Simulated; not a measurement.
# Cl2GaHO···H2: what the fields show

The calculation's input:

```
crystal:
  periodic: [false, false, false]
  atoms:
    - { symbol: Ga, position_ang: [0.18342, -0.697386, -0.44637] }
    - { symbol: H, position_ang: [0.036343, 0.110684, 2.197087] }
    - { symbol: Cl, position_ang: [1.911081, 0.409605, -0.983696] }
    - { symbol: O, position_ang: [-1.429095, -0.07927, -0.839757] }
    - { symbol: H, position_ang: [-2.151084, -0.651626, -0.557536] }
    - { symbol: Cl, position_ang: [0.394784, -2.661166, 0.54725] }
    - { symbol: H, position_ang: [0.137151, -0.58964, 2.060522] }
basis:
  gaussian: { orbitals: def2-SVPD }
hamiltonian:
  xc: pbe0
relax:
  f_tol: 0.03
  max_steps: 50
output:
  orbitals: {}
```

Run with:

```sh
dft run input.yaml --threads 4 --pin off --max-ram 5120MiB --backend cpu --events-out ev --progress --plain --runs-dir out
```

The fields are those of the run's last geometry, not of the input's.

All numbers below come from RKS PBE0/def2-SVPD.

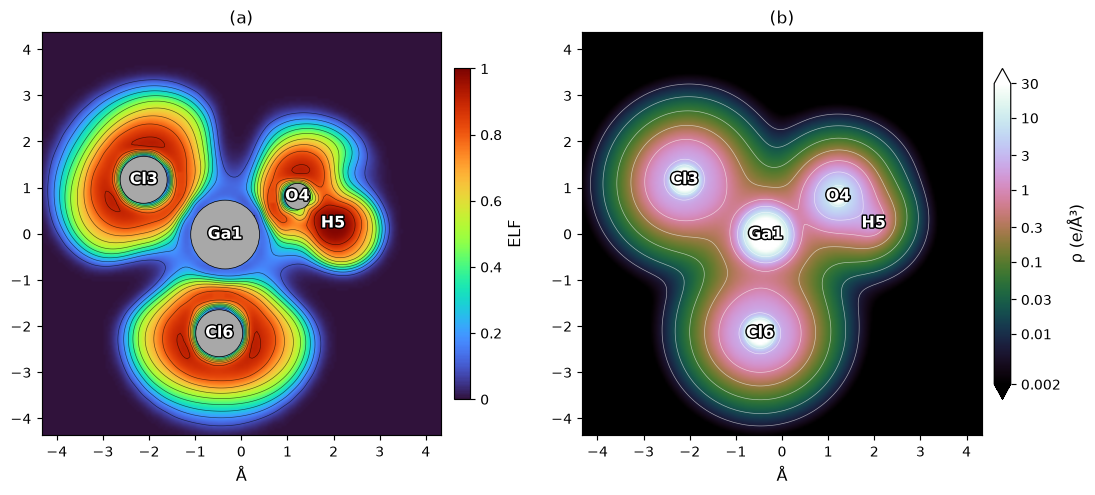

Figure 1. (a) electron localisation function; (b) electron density on the plane of atoms Ga1, O4 and H5. Grey discs cover the atomic cores in the ELF map.

**What do the fields say about this system?**

The plane passes through Ga, Cl, O and H nuclei.
Ga–O (1.77 Å): ρ is about 0.89 e/Å³ halfway; the ELF peaks at about 0.85 in the valence shell of O, 0.6 Å from its nucleus, and is about 0.25 at the midpoint.
Ga–Cl (2.13 Å): ρ at the midpoint is about 0.71 e/Å³; the ELF peaks at about 0.85 in the valence shell of Cl, 0.8 Å from its nucleus, and is about 0.60 at the midpoint.
O–H (0.96 Å): ρ at the midpoint is about 3.7 e/Å³; the ELF climbs to about 1 towards the hydrogen, as it does in any bond to H: an ordinary covalent bond to hydrogen.
The ELF also peaks beside Cl6, Cl3 and O4, away from the bonds: lone-pair regions.

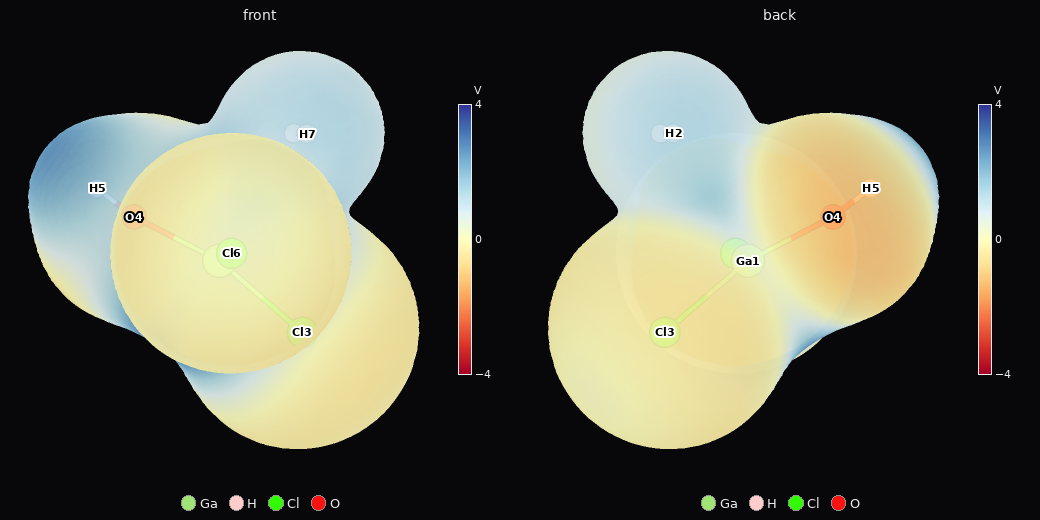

Figure 2. The electrostatic potential painted on the density surface at 0.002 e/bohr³, seen from the front and from behind; the colour scale runs from red (negative) to blue (positive).

**Where is the surface potential most negative and most positive?**

The most negative region (about −1.2 V) lies over O4, the most positive (about +3.0 V) over Ga1. O4 is a likely acceptor of a hydrogen bond.

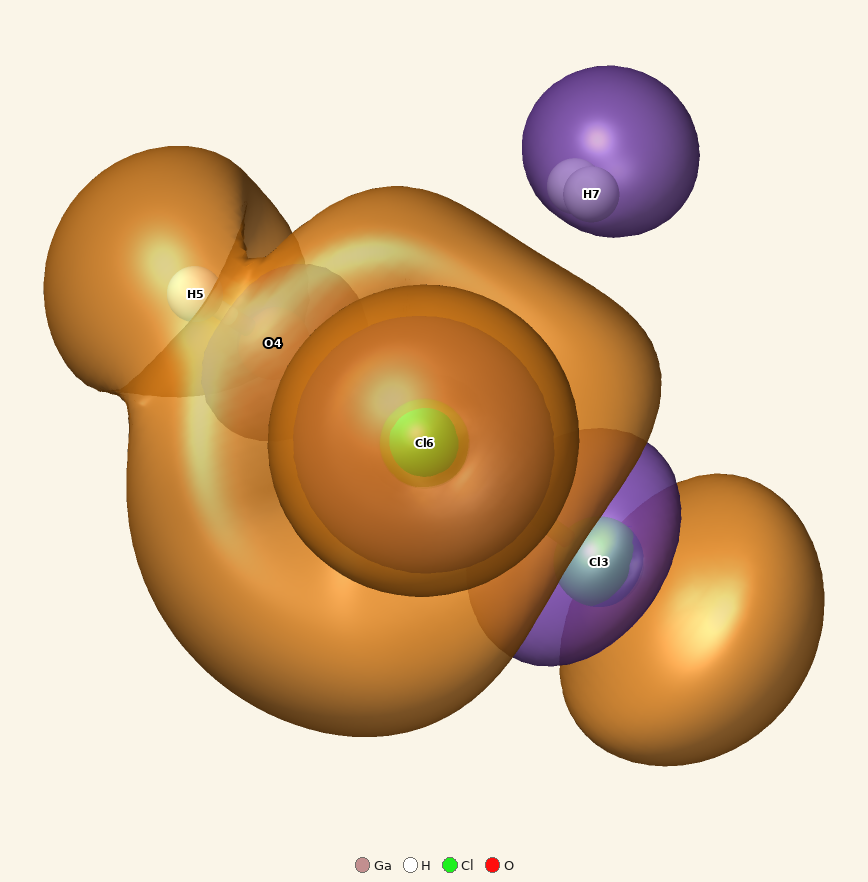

Figure 3. The LUMO at ±0.05 Å⁻³ᐟ² (orange and purple are the two phases), seen across its widest extent.

**Describe this orbital and give its energy.**

It lies mainly on Ga1 (about 45 %), Cl6 (about 20 %), Cl3 (about 20 %) and O4 (about 10 %). Its energy is −1.67 eV.

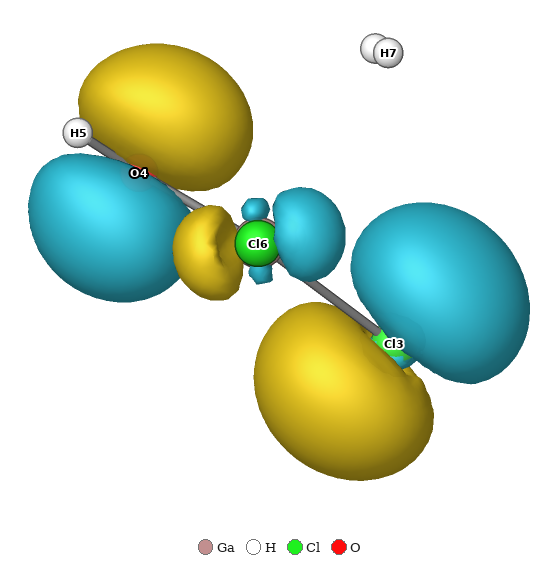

Figure 4. The HOMO−1 at ±0.1 Å⁻³ᐟ² (yellow and cyan are the two phases), seen across its widest extent.

**What is the character of this orbital?**

It lies mainly on O4 (about 45 %), Cl3 (about 45 %) and Ga1 (about 5 %); largely a combination of lone pairs on O4 and Cl3. Its energy is −9.56 eV.

Time and hardware: the PBE0/def2-SVPD relaxation behind this (7 atoms in its input) took 22 s on 4 threads of Arm Neoverse V2, with a peak memory of 0.41 GiB. The host was shared, and the program was a development build.
